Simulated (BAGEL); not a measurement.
**UHF/3-21G (density fitting with qzvpp-jkfit) run of C2H4ClSi (SMILES C=C[SiH]Cl)**

Aim: the vertical doublet–quartet gap of C2H4ClSi at UHF/3-21G (density fitting with qzvpp-jkfit), from 2 runs. 

The results are computed with BAGEL 1.2.2.

19 further runs of the same task are left out: 1 that didn't finish, 18 set aside as unsound or not needed.

## (1) Starting point

C2H4ClSi has 8 atoms, charge 0, and is taken as a doublet. As SMILES, `C=C[SiH]Cl`. The coordinates come from a PBE0-D4/def2-TZVP relaxation.

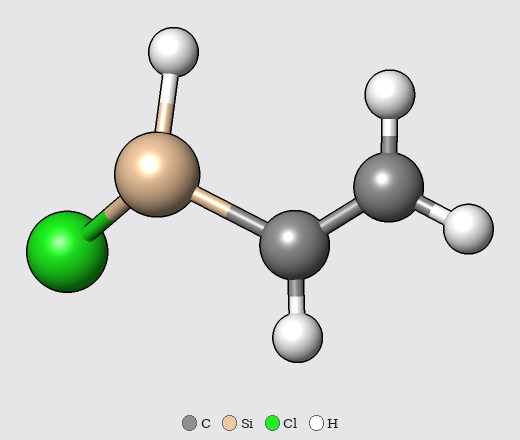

The structure, seen from a chosen angle (carbon grey, silicon light orange, chlorine green, hydrogen white).

## (2) A single-point energy at UHF/3-21G (density fitting with qzvpp-jkfit)

The input, hf.json:

```json
{ "bagel": [

{
  "title": "molecule",
  "basis": "3-21g",
  "df_basis": "qzvpp-jkfit",
  "angstrom": true,
  "geometry": [
    { "atom": "C", "xyz": [    0.647000,    1.027000,   -0.659700 ] },
    { "atom": "C", "xyz": [    0.628500,   -0.066700,    0.105400 ] },
    { "atom": "Si", "xyz": [   -0.903600,   -0.642600,    0.947100 ] },
    { "atom": "Cl", "xyz": [   -1.031600,   -2.697900,    0.941300 ] },
    { "atom": "H", "xyz": [   -0.256900,    1.588200,   -0.880600 ] },
    { "atom": "H", "xyz": [    1.563900,    1.404900,   -1.102500 ] },
    { "atom": "H", "xyz": [    1.561300,   -0.591000,    0.301600 ] },
    { "atom": "H", "xyz": [   -2.116300,   -0.079100,    0.291500 ] }
  ]
},
{
  "title": "uhf",
  "nopen": 1
},
{
  "title": "print",
  "file": "orbitals.molden",
  "orbitals": true
}

]}
```

Started as:

```sh
$ BAGEL_NUM_THREADS=1 BAGEL hf.json > hf.out
```

Output:

```text
* using 1 threads per process

  ===============================================================
  ===============================================================

  *** Geometry ***

  { "atom" : "C", "xyz" : [      1.222653,      1.940749,     -1.246652 ] },
  { "atom" : "C", "xyz" : [      1.187693,     -0.126045,      0.199177 ] },
  { "atom" : "Si", "xyz" : [     -1.707557,     -1.214338,      1.789760 ] },
  { "atom" : "Cl", "xyz" : [     -1.949441,     -5.098292,      1.778799 ] },
  { "atom" : "H", "xyz" : [     -0.485471,      3.001263,     -1.664093 ] },
  { "atom" : "H", "xyz" : [      2.955343,      2.654876,     -2.083423 ] },
  { "atom" : "H", "xyz" : [      2.950429,     -1.116828,      0.569941 ] },
  { "atom" : "H", "xyz" : [     -3.999227,     -0.149477,      0.550855 ] },

  Number of auxiliary basis functions:      478

  Since a DF basis is specified, we compute 2- and 3-index integrals:
    o Being stored without compression. Storage requirement is 0.010 GB

  Number of basis functions:       52
  Number of electrons      :       47

    * METHOD: MOLECULE                             0.30

  *** Open-shell HF ***

  === Nuclear Repulsion ===
   182.8484615317

      * DIIS with orbital gradients will be used.

  === UHF iteration (3-21g) ===
      0       -822.21773562          0.02935829           0.09
      1       -822.29991265          0.01113464           0.08
      2       -822.31265647          0.00440104           0.08
      3       -822.31499663          0.00109100           0.08
      4       -822.31579591          0.00036246           0.09
      5       -822.31603212          0.00017895           0.09
      6       -822.31628997          0.00011358           0.09
      7       -822.31645353          0.00010597           0.09
      8       -822.31667775          0.00009876           0.09
      9       -822.31735300          0.00007167           0.10
     10       -822.31754869          0.00004618           0.10
     11       -822.31756897          0.00002186           0.10
     12       -822.31759422          0.00001487           0.10
     13       -822.31759390          0.00000533           0.09
     14       -822.31759441          0.00000177           0.09
     15       -822.31759443          0.00000073           0.09
     16       -822.31759443          0.00000038           0.11
     17       -822.31759443          0.00000015           0.10
     18       -822.31759443          0.00000007           0.11
     19       -822.31759443          0.00000005           0.11
     20       -822.31759443          0.00000004           0.11
     21       -822.31759443          0.00000003           0.12
     22       -822.31759443          0.00000001           0.11
     23       -822.31759443          0.00000001           0.09
    * SCF iteration converged.

    * S^2 (UHF) is 0.9005

    * Permanent dipole moment:
           (   -0.379015,    -1.313099,     0.143787) a.u.

    * METHOD: UHF                                  2.47

    * METHOD: PRINT                                0.01

  ===============================================================
```

Wall time 3.3 s (1 thread of Intel Xeon Platinum 8488C (Sapphire Rapids), shared host).

## (3) The quartet, same level

The input, calc.json:

```json
{ "bagel" : [

{
  "title" : "molecule",
  "basis" : "3-21g",
  "df_basis" : "qzvpp-jkfit",
  "angstrom" : "true",
  "geometry" : [
    { "atom" : "C", "xyz" : [       0.647000,       1.027000,      -0.659700 ] },
    { "atom" : "C", "xyz" : [       0.628500,      -0.066700,       0.105400 ] },
    { "atom" : "Si", "xyz" : [      -0.903600,      -0.642600,       0.947100 ] },
    { "atom" : "Cl", "xyz" : [      -1.031600,      -2.697900,       0.941300 ] },
    { "atom" : "H", "xyz" : [      -0.256900,       1.588200,      -0.880600 ] },
    { "atom" : "H", "xyz" : [       1.563900,       1.404900,      -1.102500 ] },
    { "atom" : "H", "xyz" : [       1.561300,      -0.591000,       0.301600 ] },
    { "atom" : "H", "xyz" : [      -2.116300,      -0.079100,       0.291500 ] }
  ]
},

{
  "title" : "uhf",
  "nopen" : 3
},

{
  "title" : "print",
  "file" : "orbitals.molden",
  "orbitals" : "true"
}

]}
```

Started as:

```sh
$ BAGEL_NUM_THREADS=1 BAGEL calc.json > calc.out
```

Output:

```text
* using 1 threads per process

  ===============================================================
  ===============================================================

  *** Geometry ***

  { "atom" : "C", "xyz" : [      1.222653,      1.940749,     -1.246652 ] },
  { "atom" : "C", "xyz" : [      1.187693,     -0.126045,      0.199177 ] },
  { "atom" : "Si", "xyz" : [     -1.707557,     -1.214338,      1.789760 ] },
  { "atom" : "Cl", "xyz" : [     -1.949441,     -5.098292,      1.778799 ] },
  { "atom" : "H", "xyz" : [     -0.485471,      3.001263,     -1.664093 ] },
  { "atom" : "H", "xyz" : [      2.955343,      2.654876,     -2.083423 ] },
  { "atom" : "H", "xyz" : [      2.950429,     -1.116828,      0.569941 ] },
  { "atom" : "H", "xyz" : [     -3.999227,     -0.149477,      0.550855 ] },

  Number of auxiliary basis functions:      478

  Since a DF basis is specified, we compute 2- and 3-index integrals:
    o Being stored without compression. Storage requirement is 0.010 GB

  Number of basis functions:       52
  Number of electrons      :       47

    * METHOD: MOLECULE                             0.21

  *** Open-shell HF ***

  === Nuclear Repulsion ===
   182.8484615317

      * DIIS with orbital gradients will be used.

  === UHF iteration (3-21g) ===
      0       -821.96704536          0.03228099           0.08
      1       -822.07985955          0.01505120           0.08
      2       -822.12247309          0.00866926           0.09
      3       -822.14170204          0.00612660           0.10
      4       -822.16485886          0.00431143           0.10
      5       -822.17651694          0.00235490           0.09
      6       -822.17993649          0.00069437           0.08
      7       -822.18015357          0.00019611           0.10
      8       -822.18017478          0.00008561           0.10
      9       -822.18017850          0.00004336           0.10
     10       -822.18017989          0.00002014           0.10
     11       -822.18018020          0.00000718           0.10
     12       -822.18018023          0.00000296           0.10
     13       -822.18018023          0.00000123           0.09
     14       -822.18018023          0.00000042           0.08
     15       -822.18018023          0.00000019           0.08
     16       -822.18018023          0.00000009           0.08
     17       -822.18018023          0.00000005           0.09
     18       -822.18018023          0.00000002           0.10
     19       -822.18018023          0.00000001           0.10
    * SCF iteration converged.

    * S^2 (UHF) is 3.7688

    * Permanent dipole moment:
           (   -0.437385,    -1.249268,     0.132255) a.u.

    * METHOD: UHF                                  1.95

    * METHOD: PRINT                                0.01

  ===============================================================
```

Wall time 2.4 s (1 thread of Intel Xeon Platinum 8488C (Sapphire Rapids), shared host).

## (4) Outcome

Level: UHF/3-21G (density fitting with qzvpp-jkfit).

```
                                        quantity          value
                           doublet: total energy  -822.31759 Eh
                          doublet: dipole moment         3.49 D
                                   doublet: ⟨S²⟩          0.900
                           quartet: total energy  -822.18018 Eh
                          quartet: dipole moment         3.38 D
                                   quartet: ⟨S²⟩          3.769
vertical energy of the quartet above the doublet       3.739 eV
```

In words: At this shape the quartet lies 3.74 eV (361 kJ/mol) above the doublet. ⟨S²⟩ (doublet) is 0.90 where a pure doublet has 0.75: the reference is spin-contaminated.
